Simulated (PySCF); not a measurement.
SiF2: frequency calculation

SiF2, computed with RKS PBE0-D4/def2-TZVP, density fitting (PySCF 2.14.0).

The geometry comes from this level: PBE0-D4/def2-TZVP.

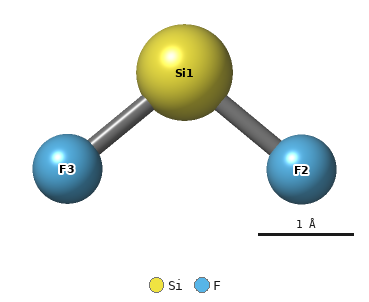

Figure 1. The structure (ball-and-stick view, seen on its broad side; atoms are numbered from 1 in the order of the input).

## Input
```python
import json, numpy as np
from pyscf import gto, scf, dft, mp, cc
EV, BOHR = 27.211386245988, 0.529177210903
mol = gto.M(atom="""
Si -0.818853 1.200579 -0.233043
F -1.639945 -0.172867 -0.170650
F -0.534213 1.445412 1.324030
""", basis="def2-tzvp", charge=0, spin=0, max_memory=8670, verbose=0)
def mean_field(mol, dm=None):
    mf = dft.RKS(mol, xc="pbe0").density_fit()
    mf.conv_tol = 1e-9; mf.grids.level = 4
    mf.kernel(dm0=dm)
    if not mf.converged: mf = mf.newton().run(mf.mo_coeff, mf.mo_occ)
    assert mf.converged
    return mf
def d4(mol):
    from pyscf.dispersion.dftd4 import DFTD4Dispersion
    real = gto.M(atom=[(mol.atom_pure_symbol(i), mol.atom_coord(i)) for i in range(3)], unit='B', charge=mol.charge, spin=None, basis='def2-svp', verbose=0)
    r = DFTD4Dispersion(real, xc="pbe0", atm=True).get_dispersion(grad=True); return r["energy"], r["gradient"]
def energy_and_gradient(mol, dm=None):
    mf = mean_field(mol, dm); e, g = d4(mol)
    return mf, (mf.e_tot + e) * EV, (mf.nuc_grad_method().kernel()[:3] + g) * EV / BOHR
out = {}
from pyscf.hessian import thermo
mf = mean_field(mol); n = mol.natm; h = mf.Hessian().kernel(); x0 = mol.atom_coords()
for i in range(n):
    for a in range(3):
        g = []
        for s in (1, -1):
            x = x0.copy(); x[i, a] += s * 0.005; g.append(d4(mol.set_geom_(x, unit='B', inplace=False))[1])
        h[i, :, a, :] += (g[0] - g[1]) / 0.01
for i in range(n): h[i, i] -= h[i].sum(0)  # translational sum rule: the analytic Hessian lacks the grid's response
w = thermo.harmonic_analysis(mol, h, imaginary_freq=False)['freq_wavenumber']; r = w[w > 0] * 1.239842e-4; T = [298.15, 498.15, 698.15, 898.15]
print("Vibrations: " + " ".join(f"{a:.2f}" for a in w) + f" cm⁻¹, zero-point energy {r.sum() / 2:.6f} eV")
A = [r.sum() / 2 + 8.617333e-5 * t * np.log(1 - np.exp(-r / 8.617333e-5 / t)).sum() for t in T]
out.update(energy=(mf.e_tot + d4(mol)[0]) * EV, converged=True, hessian=(h.transpose(0, 2, 1, 3).reshape(3 * n, -1) * EV / BOHR**2).round(5).tolist(), temperatures=T, free_energy=A)
out['s2'] = mf.spin_square()[0]; out['nelec'] = mol.nelec
print(f"Total energy {out['energy']:.6f} eV, <S^2> {out['s2']:.4f}")
json.dump(out, open("out.json", "w"), default=float)
```

Run on 4 threads of Arm Neoverse V1, 23 GiB of memory available, shared host.

Run as:
```bash
OMP_NUM_THREADS=4 python run.py
```

## Log
```
Vibrations: 339.37 855.08 870.14 cm⁻¹, zero-point energy 0.127988 eV
Total energy -13308.035304 eV, <S^2> 0.0000
```

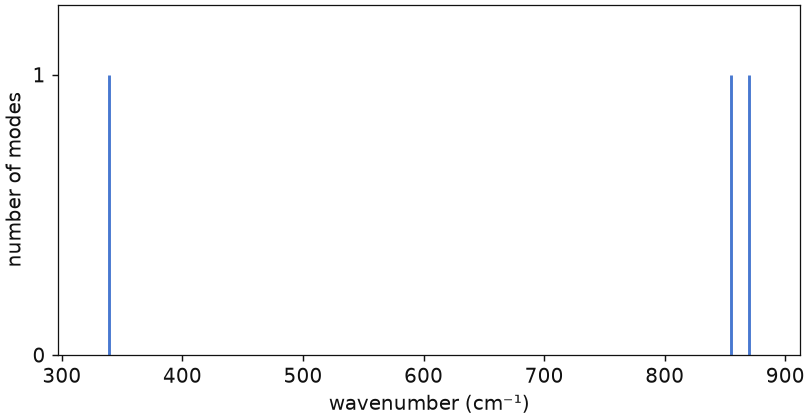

Figure 2. Harmonic vibrational wavenumbers from the force constants; neighbouring modes closer than 3 cm⁻¹ are counted in one stick. 3 modes from 339 to 870 cm⁻¹, none imaginary.

## Results in brief

```csv
quantity,value
outcome,converged
total energy,−13308.0353 eV
wall time,21 s (CPU time 70 s)
peak memory,1.3 GiB
```
